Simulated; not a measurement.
**CH3AlGeSi: density, localisation and related maps**

Input

```
crystal:
  periodic: [false, false, false]
  atoms:
    - {symbol: C, position_ang: [-1.343881, 1.316190, 0.535292]}
    - {symbol: Al, position_ang: [0.281213, -1.692824, -0.209948]}
    - {symbol: Ge, position_ang: [-1.068845, -0.265356, 1.491551]}
    - {symbol: Si, position_ang: [-0.462107, 0.641786, -0.835931]}
    - {symbol: H, position_ang: [-0.546331, -2.857105, -0.912457]}
    - {symbol: H, position_ang: [1.834885, -1.824678, 0.110396]}
    - {symbol: H, position_ang: [-1.854614, 2.248987, 0.782198]}
basis:
  gaussian:
    orbitals: def2-TZVPD
output: {forces: true, orbitals: {seedname: orbitals}}
hamiltonian:
  xc: pbe0
```

Launched as:

```sh
dft run input.yaml --threads 1 --pin off --max-ram 2610MiB --events-out events.jsonl --progress --plain --runs-dir runs
```

Geometry: PBE0-D3(BJ)/def2-SVP.

Computed with isolated molecule in a Gaussian basis; Kohn-Sham density functional theory, functional PBE0.

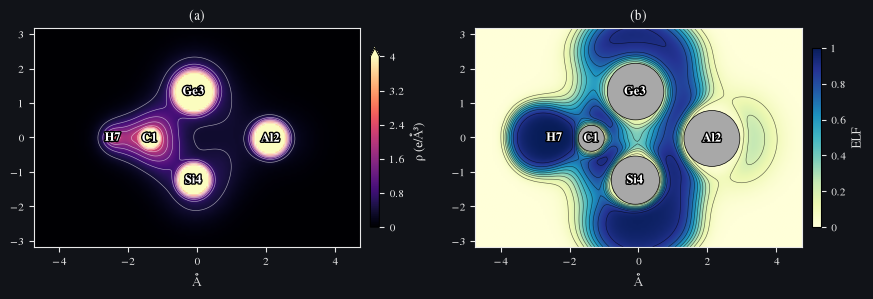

Figure 1. (a) total electron density; (b) ELF on the plane of atoms Al2, Si4 and Ge3. Grey discs cover the atomic cores in the ELF map.

What does the map show?

The section cuts through C, Al, Ge, Si and H sites.
C–Si (1.76 Å): ρ at the midpoint is about 1 e/Å³; the ELF peaks at about 0.90 between the atoms: localised, covalent bonding.
C–Ge (1.87 Å): the density is about 0.92 e/Å³ at the midpoint; the ELF peaks at about 0.85 in the valence shell of C, 0.7 Å from its nucleus, and is about 0.50 at the midpoint.
Al–Si (2.53 Å): ρ is about 0.39 e/Å³ halfway, with its minimum of 0.32 e/Å³ about 0.9 Å from Al; the ELF peaks at about 0.90 between the atoms, as expected for a shared electron pair.
Si–Ge (2.57 Å): the density is about 0.4 e/Å³ at the midpoint; the ELF is about 0.40 at the midpoint.
Al–Ge (2.60 Å): the density is about 0.37 e/Å³ at the midpoint, with its minimum of 0.31 e/Å³ about 0.9 Å from Al; the ELF peaks at about 0.85 between the atoms: a shared electron pair.
The ELF also peaks beside Si4, away from the bonds: lone-pair regions.

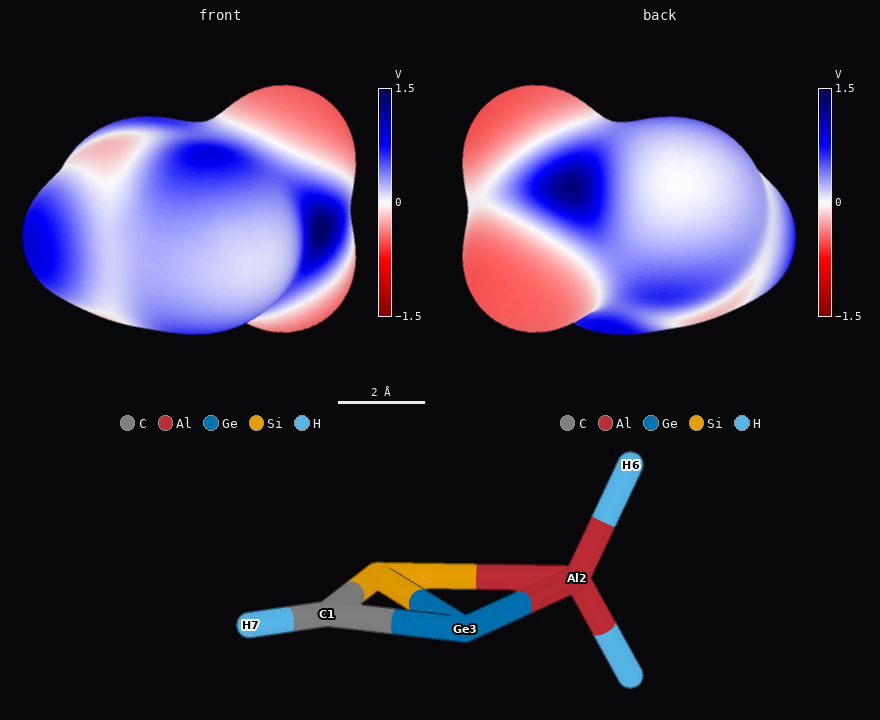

Figure 2. The molecular electrostatic potential painted on the density surface at 0.001 e/bohr³, seen from the front and from behind; red is negative and blue positive. The bare structure is drawn below in the same view.

Where is the surface potential most negative and most positive?

The most negative region (about −0.5 V) lies over H5 and H6, the most positive (about +1.3 V) over Al2.

What dipole moment does the calculation give?

Its dipole moment is 1.35 D.

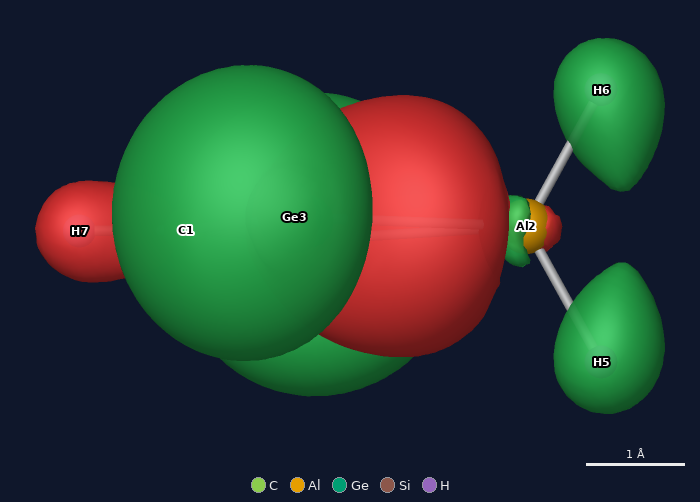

Figure 3. One frontier orbital at ±0.08 Å⁻³ᐟ² (green and red are the two phases), seen across its widest extent.

Which orbital is it: HOMO or LUMO?

The HOMO, at −6.61 eV. Its weight (Hirshfeld) is mainly on Si4 (about 40 %), Ge3 (about 40 %) and Al2 (about 15 %).

The run behind this (7 atoms in its input) took 21 s on one thread of Intel Xeon at 2.5 GHz (Skylake/Cascade Lake). The host was shared, and the program was a development build.
